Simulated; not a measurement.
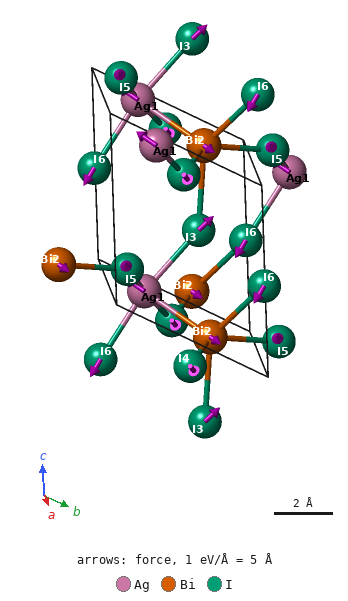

Starting geometry of crystalline AgBiI4 (built on the WOF4-79 type type) with the computed forces as purple arrows. The picture is a ball-and-stick view of the cell of the calculation, seen from a free direction.

Computed with an electronic-structure code, DFT, r2SCAN+rVV10, plane waves, PAW. Set-up: plane-wave cutoff 500 eV; k-point mesh 4 × 4 × 4; occupations fermi dirac; smearing width 0.03 eV; no spin polarisation; cell and atoms relaxed; force threshold 0.01 eV/Å; at most 120 steps.

What follows when this structure is relaxed?

Answer. It isn't relaxed: the largest force vector, on Ag1, is 0.19 eV/Å. The final displacements follow the starting forces only in part (cosine between the two patterns 0.67). Over 5 accepted moves (6 points after the start) the energy falls by 34.3 meV per cell of the calculation. The largest force component goes from 0.19 to 0.0019 eV/Å. Pressure: 0.69 GPa at the start and 0.00 GPa at the end. At 1 point the geometry stayed and the basis and grid were re-selected for the new cell (energy shift of 0.2 meV per cell of the calculation at most each time). Ag1 moves most relative to the cell: 0.19 Å along [−1 −1 0]. Largest moves by element: Ag 0.19 Å, I 0.05 Å, Bi 0.02 Å. Cell: a = b = c 6.665 → 6.647 Å (−0.3 %), α 110.2° → 109.5°, β 110.2° → 109.5°, γ 108.1° → 109.4°. Volume −0.8 %. Among the contacts that change: Ag1–Bi2 3.041 → 3.190 Å, Ag1–I3 2.828 → 2.890 Å, Bi2–I3 3.009 → 3.014 Å. Among the angles between lasting bonds that change: I3–Ag1–I6 170.0° → 161.1°, Bi2–Ag1–I3 85.0° → 80.5°, Ag1–I3–Bi2 138.8° → 135.4°. The space group stays I4 (No. 79). The run took 2.7 min on 2 threads of Arm Neoverse V2 (shared host), peak memory 1.5 GiB.
